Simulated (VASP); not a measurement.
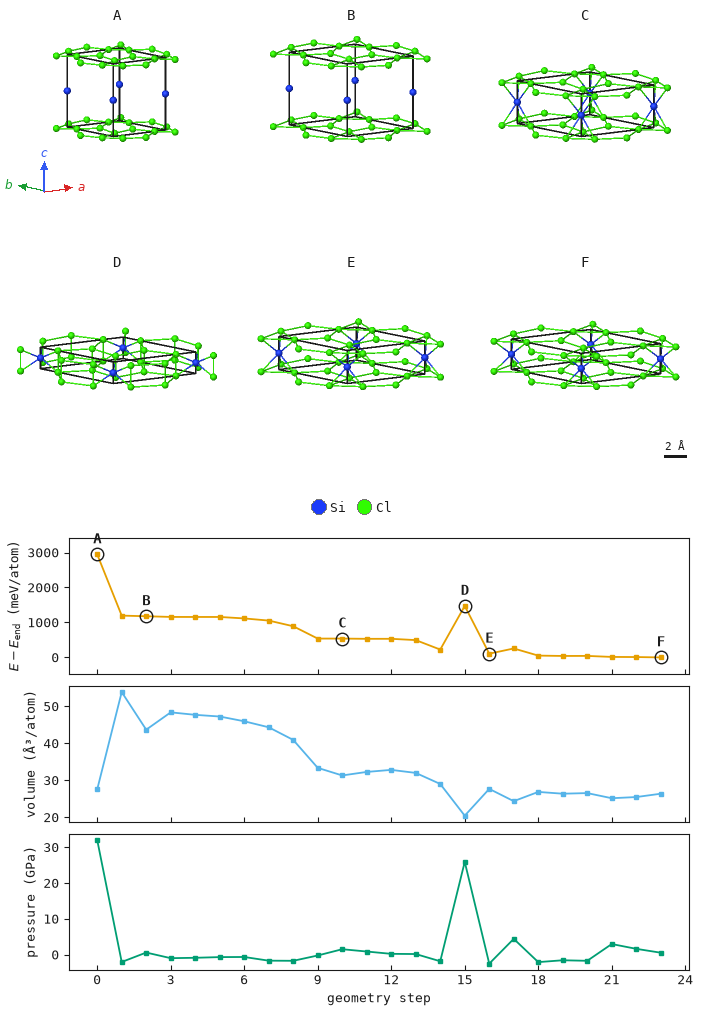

Frames of a relaxation of crystalline SiCl₅ (a generated structure, set up in P-62m), marked on the history of the run. A ball-and-stick model of the cell of the calculation, seen from a free direction.

The run lets cell and atoms move.

The calculation used Kohn-Sham DFT of a periodic cell, PBE, VASP PAW PBE potentials, recommended (VASP).

Input
```
PREC = Normal
ENCUT = 520
EDIFF = 1E-4
ISMEAR = 0
SIGMA = 0.15
LREAL = F
LASPH = T
NELM = 60
ALGO = Fast
ISIF = 3
LWAVE = F
LCHARG = F
GGA = PE
IBRION = 2
NSW = 24
EDIFFG = -0.08
```

Command:
```bash
cat potpaw_PBE.64/Si/POTCAR potpaw_PBE.64/Cl/POTCAR > POTCAR
mpirun -np 1 vasp_std > vasp.out
```

> What happens along the run?

The relaxation stopped without meeting its thresholds, so the last structure isn't shown to be converged. The energy falls by 2946 meV per atom in 23 geometry steps. Largest force component: 4.9 eV/Å at the start, 0.12 eV/Å at the end. The pressure goes from 32.03 to 0.55 GPa. The largest moves relative to the cell, 0.082 Å, are those of Cl atoms. Si stays in place. The volume changes by −4.2 %, with a = b 5.242 → 7.963 Å (+51.9 %), c 6.947 → 2.883 Å (−58.5 %). Some distances before and after: Si–Si 6.947 → 2.883 Å, Cl–Si 3.643 → 2.267 Å, Cl–Cl 1.902 → 3.031 Å, Cl–Cl 2.147 → 3.204 Å. New bonds form: Cl–Si (3.64 → 2.27 Å). The space group stays P-62m (No. 189). From step 0 to 2: Cl atoms move most (0.22 Å), volume +58.6 %, energy −1769 meV per atom. From step 2 to 10: Cl atoms move most (0.23 Å), volume −28.3 %, energy −639 meV per atom. From step 10 to 15: Cl atoms move most (0.24 Å), volume −34.7 %, energy +934 meV per atom. From step 15 to 16: Cl atoms move most (0.09 Å), volume +35.4 %, energy −1366 meV per atom. From step 16 to 23: Cl atoms move most (0.08 Å), volume −4.7 %, energy −107 meV per atom.

```json
{"step": "0", "E − E(0), meV/atom": "0.00", "largest force component, eV/Å": "4.9289", "pressure, GPa": "32.03", "volume, Å³/atom": "27.555"}
{"step": "1", "E − E(0), meV/atom": "-1750.54", "largest force component, eV/Å": "0.1731", "pressure, GPa": "-2.05", "volume, Å³/atom": "53.859"}
{"step": "2", "E − E(0), meV/atom": "-1768.79", "largest force component, eV/Å": "0.7211", "pressure, GPa": "0.59", "volume, Å³/atom": "43.691"}
{"step": "3", "E − E(0), meV/atom": "-1788.42", "largest force component, eV/Å": "0.4592", "pressure, GPa": "-0.98", "volume, Å³/atom": "48.379"}
{"step": "4", "E − E(0), meV/atom": "-1789.39", "largest force component, eV/Å": "0.4883", "pressure, GPa": "-0.87", "volume, Å³/atom": "47.706"}
{"step": "5", "E − E(0), meV/atom": "-1789.45", "largest force component, eV/Å": "0.5137", "pressure, GPa": "-0.68", "volume, Å³/atom": "47.250"}
{"step": "6", "E − E(0), meV/atom": "-1831.15", "largest force component, eV/Å": "0.4500", "pressure, GPa": "-0.65", "volume, Å³/atom": "45.964"}
{"step": "7", "E − E(0), meV/atom": "-1892.55", "largest force component, eV/Å": "0.3394", "pressure, GPa": "-1.68", "volume, Å³/atom": "44.343"}
{"step": "8", "E − E(0), meV/atom": "-2054.76", "largest force component, eV/Å": "0.0489", "pressure, GPa": "-1.71", "volume, Å³/atom": "40.926"}
{"step": "9", "E − E(0), meV/atom": "-2407.69", "largest force component, eV/Å": "1.2467", "pressure, GPa": "-0.23", "volume, Å³/atom": "33.377"}
{"step": "10", "E − E(0), meV/atom": "-2407.43", "largest force component, eV/Å": "2.1153", "pressure, GPa": "1.52", "volume, Å³/atom": "31.321"}
{"step": "11", "E − E(0), meV/atom": "-2414.72", "largest force component, eV/Å": "1.6279", "pressure, GPa": "0.88", "volume, Å³/atom": "32.274"}
{"step": "12", "E − E(0), meV/atom": "-2414.12", "largest force component, eV/Å": "1.4310", "pressure, GPa": "0.23", "volume, Å³/atom": "32.828"}
{"step": "13", "E − E(0), meV/atom": "-2450.93", "largest force component, eV/Å": "1.4125", "pressure, GPa": "0.18", "volume, Å³/atom": "32.009"}
{"step": "14", "E − E(0), meV/atom": "-2721.90", "largest force component, eV/Å": "0.7718", "pressure, GPa": "-1.84", "volume, Å³/atom": "29.020"}
{"step": "15", "E − E(0), meV/atom": "-1473.68", "largest force component, eV/Å": "3.8569", "pressure, GPa": "25.93", "volume, Å³/atom": "20.448"}
{"step": "16", "E − E(0), meV/atom": "-2839.65", "largest force component, eV/Å": "0.9231", "pressure, GPa": "-2.51", "volume, Å³/atom": "27.690"}
{"step": "17", "E − E(0), meV/atom": "-2690.43", "largest force component, eV/Å": "1.8860", "pressure, GPa": "4.42", "volume, Å³/atom": "24.371"}
{"step": "18", "E − E(0), meV/atom": "-2894.39", "largest force component, eV/Å": "1.2549", "pressure, GPa": "-2.08", "volume, Å³/atom": "26.872"}
{"step": "19", "E − E(0), meV/atom": "-2904.68", "largest force component, eV/Å": "1.4413", "pressure, GPa": "-1.56", "volume, Å³/atom": "26.391"}
{"step": "20", "E − E(0), meV/atom": "-2903.29", "largest force component, eV/Å": "1.3824", "pressure, GPa": "-1.71", "volume, Å³/atom": "26.554"}
{"step": "21", "E − E(0), meV/atom": "-2932.25", "largest force component, eV/Å": "0.2213", "pressure, GPa": "2.97", "volume, Å³/atom": "25.169"}
{"step": "22", "E − E(0), meV/atom": "-2935.73", "largest force component, eV/Å": "0.2470", "pressure, GPa": "1.63", "volume, Å³/atom": "25.486"}
{"step": "23", "E − E(0), meV/atom": "-2946.50", "largest force component, eV/Å": "0.1181", "pressure, GPa": "0.55", "volume, Å³/atom": "26.386"}
```

The PBE cell relaxation behind this (6 atoms in its input) lasted 3.8 min of wall time on one MPI rank of Intel Xeon 6975P-C (Granite Rapids). The host was shared with other jobs, which can slow a run.
